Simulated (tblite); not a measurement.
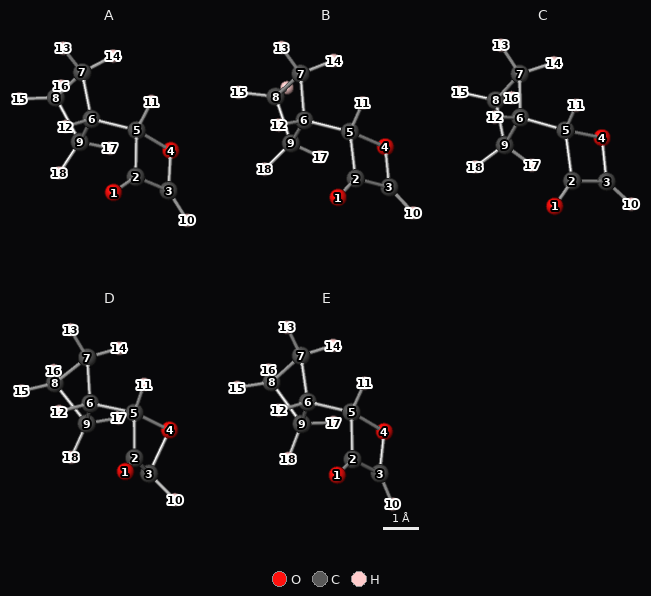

5 geometries from one relaxation of C$_{7}$H$_{9}$O$_{2}$ (multiplicity 2), in shuffled order. The picture is a ball-and-stick view, seen from a free direction.

Theory: GFN2-xTB geometry optimisation, gas phase in tblite. 

Q: Put them in the order of the run, from the start to the converged end.

A: D, E, A, B, C. They are steps 0, 8, 28, 65, 92, at +2.018 eV, +0.317 eV, +0.075 eV, +0.024 eV relative to the last. The energy falls by 2.018 eV in 92 geometry steps. The atom that moves furthest after the best rigid fit is H17 (1.18 Å). By element the largest moves are H 1.18 Å, C 0.75 Å, O 0.74 Å. Near-neighbour distances that change, for instance: C3–O4 1.422 → 1.347 Å, C2–C5 1.485 → 1.550 Å, O4–C5 1.406 → 1.461 Å, C2–C3 1.463 → 1.422 Å. Bond angles that change, for instance: C2–C3–H10 113.4° → 140.5°, O4–C3–H10 110.3° → 123.1°, C2–C3–O4 86.6° → 96.4°. Groups turn about O4–C5 by about 30°, C2–C5 by about 30°, C7–C8 by about 25°.

Run time: the GFN2-xTB geometry optimisation behind this (18 atoms in its input) took 0.54 s of wall time on one thread of Arm Neoverse V2, with a peak memory of 0.18 GiB. The host was shared with other jobs.
